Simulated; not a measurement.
## Molecular dynamics, with input and output: SiH2F2 (part 2 of 2)

SiH2F2; RKS r2SCANh-D4/def2-SVP. It belongs to a series of runs on one base structure; here: dynamics from the start.

Geometry of the input (Å):
```
Si 0.0128  -0.0216  -0.0173
F  -0.0001  0.0003  1.5916
H  1.4146  0.0352  -0.4780
F  -0.7499  1.2994  -0.5299
H  -0.7373  -1.2072  -0.4783
```

### The program's output, continued
```
md step   116: t =    58.00 fs  T =    42.4 K  F+E_penalty+E_count = -13336.70424669 eV  E_kin = 0.016440 eV  conserved = -13336.68780672 eV  (17 SCF iters)
md step   117: t =    58.50 fs  T =    38.9 K  F+E_penalty+E_count = -13336.70288100 eV  E_kin = 0.015082 eV  conserved = -13336.68779923 eV  (17 SCF iters)
md step   118: t =    59.00 fs  T =    35.8 K  F+E_penalty+E_count = -13336.70168573 eV  E_kin = 0.013895 eV  conserved = -13336.68779091 eV  (17 SCF iters)
md step   119: t =    59.50 fs  T =    33.6 K  F+E_penalty+E_count = -13336.70079335 eV  E_kin = 0.013010 eV  conserved = -13336.68778319 eV  (17 SCF iters)
md step   120: t =    60.00 fs  T =    32.4 K  F+E_penalty+E_count = -13336.70032628 eV  E_kin = 0.012549 eV  conserved = -13336.68777763 eV  (17 SCF iters)
md step   121: t =    60.50 fs  T =    32.5 K  F+E_penalty+E_count = -13336.70037232 eV  E_kin = 0.012597 eV  conserved = -13336.68777551 eV  (17 SCF iters)
md step   122: t =    61.00 fs  T =    34.0 K  F+E_penalty+E_count = -13336.70096470 eV  E_kin = 0.013187 eV  conserved = -13336.68777752 eV  (17 SCF iters)
md step   123: t =    61.50 fs  T =    36.8 K  F+E_penalty+E_count = -13336.70207141 eV  E_kin = 0.014288 eV  conserved = -13336.68778361 eV  (17 SCF iters)
md step   124: t =    62.00 fs  T =    40.8 K  F+E_penalty+E_count = -13336.70359646 eV  E_kin = 0.015804 eV  conserved = -13336.68779286 eV  (17 SCF iters)
md step   125: t =    62.50 fs  T =    45.4 K  F+E_penalty+E_count = -13336.70539338 eV  E_kin = 0.017589 eV  conserved = -13336.68780389 eV  (17 SCF iters)
md step   126: t =    63.00 fs  T =    50.2 K  F+E_penalty+E_count = -13336.70728781 eV  E_kin = 0.019473 eV  conserved = -13336.68781497 eV  (17 SCF iters)
md step   127: t =    63.50 fs  T =    54.9 K  F+E_penalty+E_count = -13336.70910445 eV  E_kin = 0.021280 eV  conserved = -13336.68782455 eV  (17 SCF iters)
md step   128: t =    64.00 fs  T =    59.0 K  F+E_penalty+E_count = -13336.71069270 eV  E_kin = 0.022861 eV  conserved = -13336.68783125 eV  (20 SCF iters)
md step   129: t =    64.50 fs  T =    62.2 K  F+E_penalty+E_count = -13336.71194649 eV  E_kin = 0.024112 eV  conserved = -13336.68783444 eV  (23 SCF iters)
md step   130: t =    65.00 fs  T =    64.4 K  F+E_penalty+E_count = -13336.71281466 eV  E_kin = 0.024981 eV  conserved = -13336.68783416 eV  (20 SCF iters)
md step   131: t =    65.50 fs  T =    65.7 K  F+E_penalty+E_count = -13336.71330108 eV  E_kin = 0.025470 eV  conserved = -13336.68783099 eV  (20 SCF iters)
md step   132: t =    66.00 fs  T =    66.1 K  F+E_penalty+E_count = -13336.71345564 eV  E_kin = 0.025630 eV  conserved = -13336.68782594 eV  (17 SCF iters)
md step   133: t =    66.50 fs  T =    65.9 K  F+E_penalty+E_count = -13336.71335861 eV  E_kin = 0.025538 eV  conserved = -13336.68782020 eV  (17 SCF iters)
md step   134: t =    67.00 fs  T =    65.2 K  F+E_penalty+E_count = -13336.71310158 eV  E_kin = 0.025287 eV  conserved = -13336.68781495 eV  (17 SCF iters)
md step   135: t =    67.50 fs  T =    64.4 K  F+E_penalty+E_count = -13336.71276838 eV  E_kin = 0.024957 eV  conserved = -13336.68781119 eV  (18 SCF iters)
md step   136: t =    68.00 fs  T =    63.5 K  F+E_penalty+E_count = -13336.71241909 eV  E_kin = 0.024610 eV  conserved = -13336.68780958 eV  (17 SCF iters)
md step   137: t =    68.50 fs  T =    62.6 K  F+E_penalty+E_count = -13336.71207936 eV  E_kin = 0.024269 eV  conserved = -13336.68781037 eV  (17 SCF iters)
md step   138: t =    69.00 fs  T =    61.7 K  F+E_penalty+E_count = -13336.71173642 eV  E_kin = 0.023923 eV  conserved = -13336.68781336 eV  (17 SCF iters)
md step   139: t =    69.50 fs  T =    60.7 K  F+E_penalty+E_count = -13336.71134230 eV  E_kin = 0.023524 eV  conserved = -13336.68781793 eV  (20 SCF iters)
md step   140: t =    70.00 fs  T =    59.3 K  F+E_penalty+E_count = -13336.71082383 eV  E_kin = 0.023001 eV  conserved = -13336.68782311 eV  (20 SCF iters)
md step   141: t =    70.50 fs  T =    57.4 K  F+E_penalty+E_count = -13336.71009792 eV  E_kin = 0.022270 eV  conserved = -13336.68782777 eV  (20 SCF iters)
md step   142: t =    71.00 fs  T =    54.8 K  F+E_penalty+E_count = -13336.70909002 eV  E_kin = 0.021259 eV  conserved = -13336.68783074 eV  (20 SCF iters)
md step   143: t =    71.50 fs  T =    51.4 K  F+E_penalty+E_count = -13336.70775281 eV  E_kin = 0.019922 eV  conserved = -13336.68783102 eV  (20 SCF iters)
md step   144: t =    72.00 fs  T =    47.1 K  F+E_penalty+E_count = -13336.70608178 eV  E_kin = 0.018254 eV  conserved = -13336.68782803 eV  (20 SCF iters)
md step   145: t =    72.50 fs  T =    42.0 K  F+E_penalty+E_count = -13336.70412447 eV  E_kin = 0.016303 eV  conserved = -13336.68782173 eV  (20 SCF iters)
md step   146: t =    73.00 fs  T =    36.5 K  F+E_penalty+E_count = -13336.70198073 eV  E_kin = 0.014168 eV  conserved = -13336.68781267 eV  (17 SCF iters)
md step   147: t =    73.50 fs  T =    30.9 K  F+E_penalty+E_count = -13336.69979335 eV  E_kin = 0.011991 eV  conserved = -13336.68780217 eV  (17 SCF iters)
md step   148: t =    74.00 fs  T =    25.6 K  F+E_penalty+E_count = -13336.69772877 eV  E_kin = 0.009937 eV  conserved = -13336.68779173 eV  (17 SCF iters)
md step   149: t =    74.50 fs  T =    21.1 K  F+E_penalty+E_count = -13336.69595237 eV  E_kin = 0.008169 eV  conserved = -13336.68778302 eV  (17 SCF iters)
these checks for a lower state are left out or cut short: starts, cluster_reference, orbital_swaps, neighbouring_geometries, increment
553 factors; integrals over basis functions are off by at most 4.5e-4 eV
mean field -13336.68113858 eV, -490.1139919155 hartree, gradient 4.4e-5 eV, S^2 0.000000; 0 other end points of the search recorded, 0 dependent functions left out
the calculation of the forces begins
reference -13336.68114485 eV, -490.1139921460 hartree; 17, 17 occupied and 39, 39 virtual orbitals, 553 factors
553 factors; integrals over basis functions are off by at most 4.5e-4 eV
mean field evaluation 768: about -13336.6811 eV, gradient 2.6e-4 eV
mean field -13336.68113858 eV, -490.1139919155 hartree, gradient 4.4e-5 eV, S^2 0.000000; 1 other end points of the search recorded, 0 dependent functions left out
the calculation of the forces begins
reference -13336.68114485 eV, -490.1139921460 hartree; 17, 17 occupied and 39, 39 virtual orbitals, 553 factors
md step   150: t =    75.00 fs  T =    17.6 K  F+E_penalty+E_count = -13336.69460195 eV  E_kin = 0.006824 eV  conserved = -13336.68777747 eV  (23 SCF iters)
```

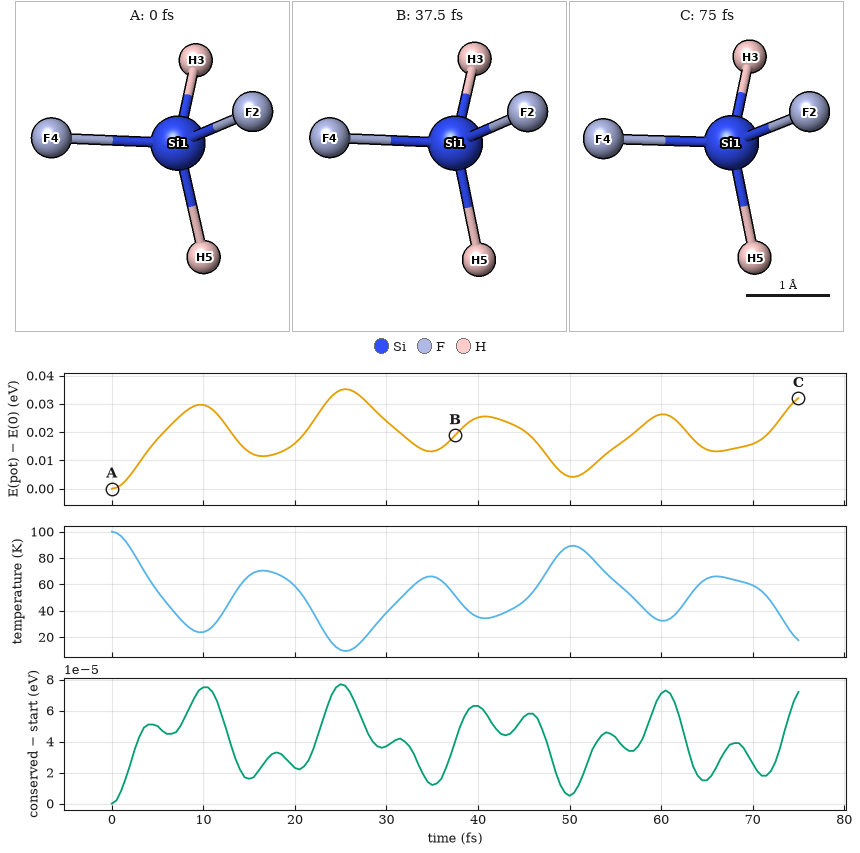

*Frames of the molecular dynamics (ball-and-stick, seen at a tilt) above the curves, on which the letters mark them.*

The trajectory kept here has 151 frames over 75 fs. The temperature starts at 100 K, ranges from 9 to 100 K and averages 54 K over the second half. The potential energy ends 0.032 eV above its first value. The conserved quantity stays within 7.7e-05 eV. After an unweighted best fit of the last frame on the first, the root-mean-square displacement is 0.05 Å.

```
Total energy: -13336.69460822 eV, -490.1144869159 hartree
Atom 0 at     0.008760    -0.010243    -0.010436 Å, force    -0.171901     0.419821     0.485161 eV/Å
Atom 1 at     0.014090    -0.026215     1.609470 Å, force    -0.068095     0.175587    -0.323695 eV/Å
Atom 2 at     1.418216     0.081311    -0.423244 Å, force     0.044043    -0.132162    -0.168620 eV/Å
Atom 3 at    -0.754484     1.303476    -0.563742 Å, force     0.165334    -0.110882     0.230370 eV/Å
Atom 4 at    -0.809202    -1.147028    -0.424156 Å, force     0.030619    -0.352365    -0.223216 eV/Å
Dipole moment:     0.144319    -0.232739    -0.202373 e Å
```

### Trajectory as extended XYZ (Å, eV, eV/Å), 18 of the 151 frames kept, from step=0 to step=150
```
5
Properties=species:S:1:pos:R:3:forces:R:3 step=0 time_fs=0.0 energy=-13336.72663 temperature=100.0
Si    0.0128   -0.0216   -0.0173    0.0006  -0.0010  -0.0005
F    -0.0001    0.0003    1.5916   -0.0013   0.0023  -0.0019
H     1.4146    0.0352   -0.4780   -0.0005  -0.0007  -0.0003
F    -0.7499    1.2994   -0.5299    0.0004  -0.0007   0.0030
H    -0.7373   -1.2072   -0.4783    0.0008   0.0001  -0.0003
5
Properties=species:S:1:pos:R:3:forces:R:3 step=9 time_fs=4.5 energy=-13336.71090 temperature=59.6
Si    0.0134   -0.0281   -0.0219    0.1040   0.4478   0.2935
F    -0.0034    0.0077    1.5843   -0.0009  -0.0550   0.1788
H     1.4208    0.0918   -0.4433    0.0230  -0.1799  -0.1421
F    -0.7470    1.2982   -0.5197   -0.0959   0.0253  -0.1209
H    -0.7529   -1.2013   -0.4405   -0.0302  -0.2382  -0.2093
5
Properties=species:S:1:pos:R:3:forces:R:3 step=18 time_fs=9.0 energy=-13336.69738 temperature=24.8
Si    0.0145   -0.0320   -0.0246   -0.0210   0.1660   0.1810
F    -0.0067    0.0146    1.5788    0.0050  -0.1082   0.2959
H     1.4289    0.1151   -0.4339   -0.0833  -0.2652  -0.1590
F    -0.7450    1.2973   -0.5108   -0.1596   0.0439  -0.2076
H    -0.7677   -1.2286   -0.4374    0.2589   0.1635  -0.1102
5
Properties=species:S:1:pos:R:3:forces:R:3 step=26 time_fs=13.0 energy=-13336.70658 temperature=48.4
Si    0.0155   -0.0342   -0.0260    0.0168   0.1667   0.1179
F    -0.0096    0.0197    1.5763    0.0236  -0.1446   0.3090
H     1.4252    0.0947   -0.4508   -0.0414  -0.2025  -0.1169
F    -0.7446    1.2969   -0.5046   -0.1635   0.0461  -0.2367
H    -0.7455   -1.2349   -0.4544    0.1644   0.1343  -0.0734
5
Properties=species:S:1:pos:R:3:forces:R:3 step=35 time_fs=17.5 energy=-13336.71471 temperature=69.4
Si    0.0169   -0.0355   -0.0267    0.1945   0.3666   0.0941
F    -0.0126    0.0242    1.5765    0.0591  -0.1750   0.2148
H     1.4150    0.0374   -0.4898    0.0536  -0.0191  -0.0058
F    -0.7457    1.2968   -0.4999   -0.1082   0.0282  -0.2242
H    -0.6971   -1.2250   -0.4882   -0.1991  -0.2006  -0.0789
5
Properties=species:S:1:pos:R:3:forces:R:3 step=44 time_fs=22.0 energy=-13336.70279 temperature=38.6
Si    0.0194   -0.0346   -0.0269    0.0605  -0.0881  -0.1759
F    -0.0149    0.0268    1.5788    0.1002  -0.1949   0.0506
H     1.4121   -0.0237   -0.5290   -0.0048   0.1626   0.1517
F    -0.7479    1.2971   -0.4974   -0.0178  -0.0001  -0.1940
H    -0.6787   -1.2405   -0.5322   -0.1381   0.1206   0.1675
5
Properties=species:S:1:pos:R:3:forces:R:3 step=53 time_fs=26.5 energy=-13336.69238 temperature=11.9
Si    0.0223   -0.0342   -0.0281   -0.1615  -0.2317  -0.1494
F    -0.0163    0.0274    1.5816    0.1366  -0.1985  -0.1171
H     1.4101   -0.0551   -0.5410    0.0256   0.2388   0.1835
F    -0.7502    1.2973   -0.4970    0.0774  -0.0292  -0.1704
H    -0.6877   -1.2374   -0.5467   -0.0781   0.2206   0.2534
5
Properties=species:S:1:pos:R:3:forces:R:3 step=62 time_fs=31.0 energy=-13336.70553 temperature=45.7
Si    0.0242   -0.0350   -0.0302   -0.2065   0.2552   0.2699
F    -0.0163    0.0260    1.5833    0.1563  -0.1840  -0.2064
H     1.4140   -0.0425   -0.5198    0.0945   0.1684   0.0793
F    -0.7518    1.2972   -0.4983    0.1439  -0.0384  -0.1667
H    -0.7155   -1.2015   -0.5179   -0.1882  -0.2011   0.0239
5
Properties=species:S:1:pos:R:3:forces:R:3 step=71 time_fs=35.5 energy=-13336.71306 temperature=65.1
Si    0.0246   -0.0343   -0.0305   -0.3421   0.2202   0.3805
F    -0.0146    0.0228    1.5830    0.1489  -0.1523  -0.1470
H     1.4318    0.0011   -0.4828   -0.0642   0.0070  -0.0171
F    -0.7519    1.2968   -0.5014    0.1475  -0.0123  -0.1834
H    -0.7718   -1.1933   -0.4808    0.1098  -0.0627  -0.0330
5
Properties=species:S:1:pos:R:3:forces:R:3 step=79 time_fs=39.5 energy=-13336.70210 temperature=36.9
Si    0.0230   -0.0325   -0.0287   -0.4453   0.0656   0.3330
F    -0.0119    0.0186    1.5815    0.1168  -0.1159   0.0186
H     1.4395    0.0423   -0.4523   -0.1272  -0.1181  -0.1053
F    -0.7508    1.2963   -0.5057    0.0936   0.0320  -0.1964
H    -0.8069   -1.1975   -0.4529    0.3621   0.1363  -0.0499
5
Properties=species:S:1:pos:R:3:forces:R:3 step=88 time_fs=44.0 energy=-13336.70422 temperature=42.3
Si    0.0185   -0.0297   -0.0244   -0.1873   0.3242   0.3117
F    -0.0078    0.0127    1.5802    0.0623  -0.0684   0.2534
H     1.4290    0.0680   -0.4376    0.0180  -0.1575  -0.1772
F    -0.7487    1.2961   -0.5124   -0.0073   0.0867  -0.1827
H    -0.7886   -1.1869   -0.4338    0.1143  -0.1851  -0.2053
5
Properties=species:S:1:pos:R:3:forces:R:3 step=97 time_fs=48.5 energy=-13336.71891 temperature=80.1
Si    0.0127   -0.0249   -0.0182    0.1194   0.1478  -0.0448
F    -0.0030    0.0061    1.5813   -0.0001  -0.0242   0.4009
H     1.4189    0.0647   -0.4546    0.0121  -0.0988  -0.0946
F    -0.7467    1.2967   -0.5210   -0.1104   0.1121  -0.1221
H    -0.7456   -1.2054   -0.4506   -0.0210  -0.1368  -0.1394
5
Properties=species:S:1:pos:R:3:forces:R:3 step=106 time_fs=53.0 energy=-13336.71719 temperature=75.8
Si    0.0077   -0.0193   -0.0124    0.2522  -0.4182  -0.5230
F     0.0018   -0.0007    1.5864   -0.0519   0.0115   0.3458
H     1.4098    0.0431   -0.4885   -0.0658   0.0152   0.0692
F    -0.7457    1.2985   -0.5308   -0.1654   0.0870  -0.0229
H    -0.7031   -1.2427   -0.4905    0.0309   0.3045   0.1308
5
Properties=species:S:1:pos:R:3:forces:R:3 step=115 time_fs=57.5 energy=-13336.70566 temperature=46.0
Si    0.0044   -0.0162   -0.0098    0.3992  -0.2129  -0.4145
F     0.0061   -0.0074    1.5949   -0.0831   0.0434   0.0788
H     1.3924    0.0244   -0.5109    0.0888   0.1190   0.1267
F    -0.7465    1.3011   -0.5408   -0.1438   0.0042   0.0920
H    -0.6613   -1.2342   -0.5104   -0.2610   0.0463   0.1169
5
Properties=species:S:1:pos:R:3:forces:R:3 step=124 time_fs=62.0 energy=-13336.70360 temperature=40.8
Si    0.0038   -0.0145   -0.0100    0.3804   0.0719  -0.0947
F     0.0095   -0.0136    1.6041   -0.0962   0.0742  -0.2642
H     1.3901    0.0269   -0.5098    0.1239   0.1155   0.1198
F    -0.7486    1.3037   -0.5499   -0.0600  -0.1027   0.1902
H    -0.6667   -1.2161   -0.5088   -0.3481  -0.1589   0.0489
5
Properties=species:S:1:pos:R:3:forces:R:3 step=132 time_fs=66.0 energy=-13336.71346 temperature=66.1
Si    0.0053   -0.0128   -0.0109    0.0804  -0.1557   0.0062
F     0.0117   -0.0186    1.6102   -0.0952   0.1035  -0.4832
H     1.4056    0.0469   -0.4895   -0.0497   0.0196   0.0907
F    -0.7510    1.3052   -0.5564    0.0355  -0.1737   0.2418
H    -0.7221   -1.2175   -0.4967    0.0290   0.2063   0.1445
5
Properties=species:S:1:pos:R:3:forces:R:3 step=141 time_fs=70.5 energy=-13336.71010 temperature=57.4
Si    0.0076   -0.0118   -0.0117   -0.1787   0.0403   0.3015
F     0.0133   -0.0231    1.6124   -0.0841   0.1383  -0.5246
H     1.4161    0.0722   -0.4522   -0.0540  -0.0894  -0.0436
F    -0.7534    1.3053   -0.5614    0.1268  -0.1872   0.2544
H    -0.7809   -1.1883   -0.4606    0.1899   0.0980   0.0123
5
Properties=species:S:1:pos:R:3:forces:R:3 step=150 time_fs=75.0 energy=-13336.69460 temperature=17.6
Si    0.0088   -0.0102   -0.0104   -0.1719   0.4198   0.4852
F     0.0141   -0.0262    1.6095   -0.0681   0.1756  -0.3237
H     1.4182    0.0813   -0.4232    0.0440  -0.1322  -0.1686
F    -0.7545    1.3035   -0.5637    0.1653  -0.1109   0.2304
H    -0.8092   -1.1470   -0.4242    0.0306  -0.3524  -0.2232
```

### Results in brief

| quantity | value |
| --- | --- |
| outcome | finished |
| mean temperature over the second half | 54 K |
| trajectory | 150 steps, 75 fs |
| ensemble | nve |
| temperature in the input | 100.0 K |
| time step | 0.5 fs |
| potential energy (last step) | −13336.6946 eV |
| mean-field energy (last step) | −13336.6811 eV |
| largest force (length of the vector) (last step) | 0.664 eV/Å |
| wall time | 4.6 min |
| peak memory | 0.11 GiB |

So short a trajectory is not equilibrated.

Hardware: one thread of Arm Neoverse V1. The host was shared, and the program was a development build.
